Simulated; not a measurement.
# Atomic calculation for Xe

The neutral xenon atom in the configuration [Kr] 4d10 5s2 5p5.5 6p0.5 (5p: 3 up, 2.5 down, 6p: 0.5 up, 0 down). Computed at this level: scalar-relativistic Kohn-Sham, RPBE, spin-polarised, spherical densities, point nucleus (the in-house radial solver).

Results in brief:

- outcome: converged
- total energy: −7447.4887 hartree
- kinetic energy: 7832.1474 hartree
- electron–nucleus energy: −18019.3320 hartree
- Hartree energy: 2926.5096 hartree
- exchange–correlation energy: −186.813714 hartree
- radius at density 0.001 e/bohr³: 4.29 bohr
- SCF iterations: 28
- hardware: 1 CPU thread, shared host

Input:
```
Z 54
configuration [Kr] 4d10 5s2 5p5.5 6p0.5 6s0 5d0
relativity scalar-relativistic
functional rpbe,pbe
spin polarised
nucleus point
c 137.035999084
```

Energies in input and log are in hartree, lengths in bohr.

The run was one of a batch that the task file lists, launched with:
```bash
python <driver script> task.json out
```

Output:
```
1s      1   1.0000       -1263.38464295
2s      1   1.0000        -196.72357383
2p      1   3.0000        -176.50533722
3s      1   1.0000         -40.33573966
3p      1   3.0000         -33.80782516
3d      1   5.0000         -24.13823498
4s      1   1.0000          -7.37856966
4p      1   3.0000          -5.31241373
4d      1   5.0000          -2.30179713
5s      1   1.0000          -0.83788333
5p      1   3.0000          -0.40616148
6p      1   0.5000          -0.03319730
6s      1   0.0000          -0.06750972
5d      1   0.0000          -0.01564911
1s      2   1.0000       -1263.38395827
2s      2   1.0000        -196.72325502
2p      2   3.0000        -176.50474632
3s      2   1.0000         -40.33515961
3p      2   3.0000         -33.80715060
3d      2   5.0000         -24.13758288
4s      2   1.0000          -7.37726153
4p      2   3.0000          -5.31111855
4d      2   5.0000          -2.29983455
5s      2   1.0000          -0.82503423
5p      2   2.5000          -0.39297452
6p      2   0.0000          -0.00810217
6s      2   0.0000          -0.05720606
5d      2   0.0000           0.00018454
Etot -7447.488660036941
Ekin 7832.1474038779825
Encl -18019.33198959872
Eh 2926.5096399597637
Exc -186.81371427596798
err 2.3933828874868513e-09
it 28
```

Orbitals:

```
orbital  occupation  energy (eV)  ⟨r⟩ (bohr)  outer maximum (bohr)
  1s up           1     −34378.4     0.02665                0.0172
1s down           1     −34378.4     0.02665                0.0172
  2s up           1      −5353.1      0.1146                0.0969
2s down           1      −5353.1      0.1146                0.0969
  2p up           3      −4803.0      0.1003                0.0778
2p down           3      −4802.9      0.1003                0.0778
  3s up           1      −1097.6      0.3063                 0.279
3s down           1      −1097.6      0.3063                 0.279
  3p up           3     −919.958      0.3043                 0.273
3p down           3     −919.939      0.3043                 0.273
  3d up           5     −656.835      0.2809                 0.226
3d down           5     −656.817      0.2809                 0.226
  4s up           1     −200.781      0.7167                 0.661
4s down           1     −200.746      0.7167                 0.661
  4p up           3     −144.558      0.7648                 0.694
4p down           3     −144.523      0.7647                 0.694
  4d up           5      −62.635      0.8765                 0.748
4d down           5      −62.582      0.8759                 0.748
  5s up           1      −22.800       1.846                  1.62
5s down           1      −22.450       1.845                  1.62
  5p up           3      −11.052       2.246                  1.90
5p down         2.5      −10.693       2.253                  1.90
  6p up         0.5       −0.903       9.666                  8.64
```

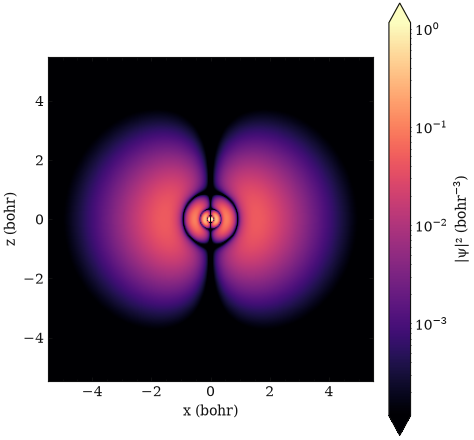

*One occupied orbital of up spin is shown. In the xz plane through the nucleus, the colour gives |ψ|² on a logarithmic scale. The radial function comes from the spherical calculation and is multiplied by a real spherical harmonic; the overall sign is chosen so that the largest lobe of P(r) is positive; at the scalar-relativistic level it is the large component.*

It is 5p(x) of up spin. It has the nodal plane yz and 3 radial nodes, at r = 0.117, 0.352 and 0.923 bohr; only the outer 2 can be made out at this scale. The outermost maximum of P² lies at 1.90 bohr, ⟨r⟩ = 2.25 bohr, 90 % of the charge lies within 3.34 bohr, and the eigenvalue is −11.1 eV, with 3 electrons in the shell for this spin.

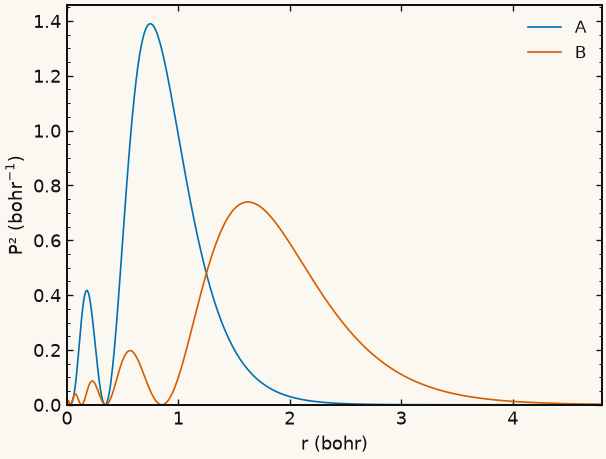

*The radial probability densities P² of 4d up and 5s up.*

A is 4d up; B is 5s up. 4d up: outer maximum at 0.748 bohr, ⟨r⟩ = 0.877 bohr, 1 node, eigenvalue −62.6 eV; 5s up: outer maximum at 1.62 bohr, ⟨r⟩ = 1.85 bohr, 4 nodes, eigenvalue −22.8 eV. The innermost lobes are too small to be seen at this scale.

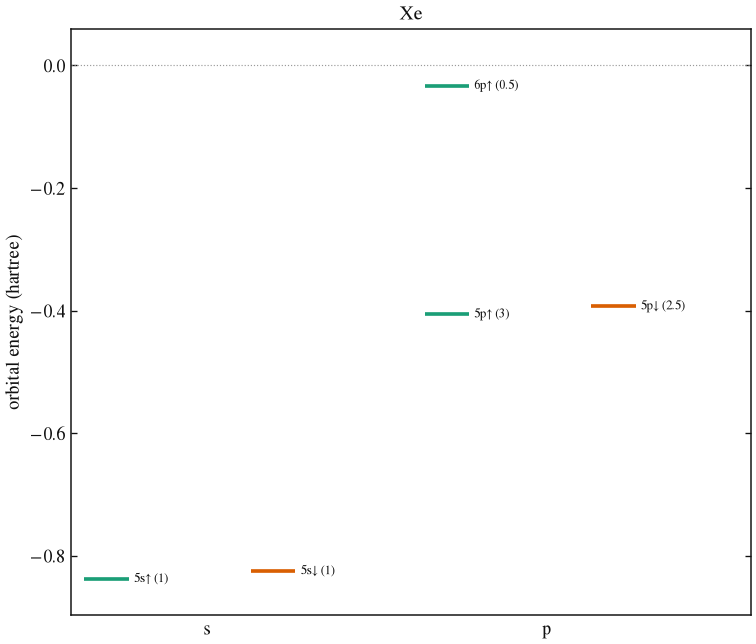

*The outer levels are drawn by angular momentum (occupations in brackets, up spins at the left of each column and down spins at the right).*

The highest occupied level is 6p up at −0.0332 hartree. From the top down the occupied levels run 6p up (−0.0332 hartree), 5p down (−0.393 hartree), 5p up (−0.406 hartree), 5s down (−0.825 hartree), 5s up (−0.838 hartree). The largest exchange splitting (down less up) among the shells drawn in both spins is that of 5p, 0.0132 hartree.

Cost: the run behind this took 0.43 s of wall time on one thread (processor not recorded).
